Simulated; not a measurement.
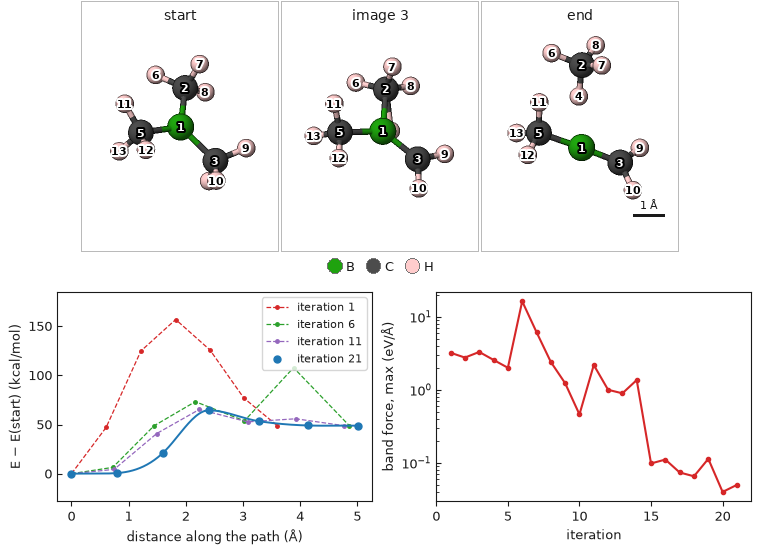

NEB run on C3H9B. Images are numbered from 0 (start) to 6 (end). The plot follows the band through its iterations. Style: ball-and-stick. Shown from a free direction.

Method: RKS PBE0-D4/def2-SVP. Run with 5 movable images; climbing image.

Question: Did the band converge, and can the barrier be trusted?

Answer: The run is converged, with reservations. The band converged in 21 iterations. The largest component of the band force went from 3.2 to 0.05 eV/Å. The climbing image converged on the top of the path. The largest force component is 0.28 eV/Å at the start and 0.31 eV/Å at the end; unless such forces sit on atoms held in place, that end is no minimum, and the barrier measured from it can be far off. The first iteration put the highest image at 156.7 kcal/mol. The highest point, image 3, lies 64.5 kcal/mol above the start and 15.7 kcal/mol above the end; the end is at +48.8 kcal/mol relative to the start.

Cost: a run of the calculation behind this (13 atoms in its input) took 2.6 min of wall time on 4 threads of Arm Neoverse V1. Launch command: `dft run in.yaml --threads 4 --pin off --events-out ev --progress --plain --max-ram 9574MiB`. The host was shared, and the program was a development build.
